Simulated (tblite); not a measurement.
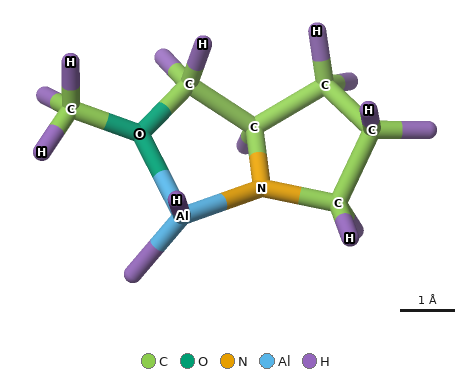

Figure 1. The input geometry (stick view, seen at a tilt). Sticks mark near contacts. Bond lengths as drawn: Al–H 1.56 Å, Al–N 1.82 Å, Al–O 1.89 Å, C–C 1.53 to 1.55 Å, C–H 1.09 to 1.10 Å, C–N 1.45 to 1.46 Å and C–O 1.40 to 1.42 Å.

**C6H14AlNO: relaxed scan**

The run: relaxed scan of C6H14AlNO, SMILES C[O+]1C[C@H]2CCC[N]2[AlH2-]1. Method and program: GFN2-xTB relaxed scan under a harmonic restraint, gas phase (tblite 0.8.0).

**Input file**
```
{"job": {"xc": "GFN2-xTB", "basis": "xTB", "coordinate": [["t", [8, 0, 2, 1], 0.3333333333333333], ["t", [0, 2, 8, 1], 0.3333333333333333], ["t", [2, 8, 0, 1], 0.3333333333333333]], "kind": "drive"}, "charge": 0, "multiplicity": 1}
C      3.111686    -0.267330     0.105806
O      1.760279     0.093396    -0.011541
C      0.877142    -0.946062    -0.397023
C     -0.446859    -0.275507    -0.780172
C     -1.703335    -1.135872    -0.498988
C     -2.553594    -0.268703     0.437834
C     -2.017265     1.139078     0.160365
N     -0.592011     0.938547     0.014162
Al     0.939306     1.654373     0.680421
H      3.245403    -1.072072     0.834706
H      3.516775    -0.581379    -0.861641
H      3.635477     0.623349     0.450037
H      0.736775    -1.632210     0.446613
H      1.302345    -1.502032    -1.241712
H     -0.409077    -0.032680    -1.853997
H     -1.441782    -2.090419    -0.043958
H     -2.235844    -1.338244    -1.427808
H     -3.620235    -0.362967     0.243389
H     -2.356307    -0.529347     1.477474
H     -2.218763     1.845829     0.965726
H     -2.464127     1.526018    -0.768752
H      1.212091     1.509860     2.209935
H      1.717168     2.731359    -0.130799
```

The first line tells a small driver script what to run in tblite; the rest is the geometry in Å.

Launched with:
```bash
OMP_NUM_THREADS=1 python <driver script> task.json out
```

**What the program printed**
```
point  coordinate     E/eV
  0      6.900     -764.92647
  1      4.700     -764.92409
  2      2.500     -764.92051
  3      0.400     -764.91543
  4     -1.800     -764.90996
  5     -3.900     -764.90196
  6     -6.100     -764.89228
  7     -8.200     -764.88150
```

**Summary**

- outcome: converged
- hardware: 1 CPU thread, shared host
- wall time: 0.94 s
- peak memory: 0.19 GiB

Hardware: one thread of Arm Neoverse V1. The machine was shared with other jobs.
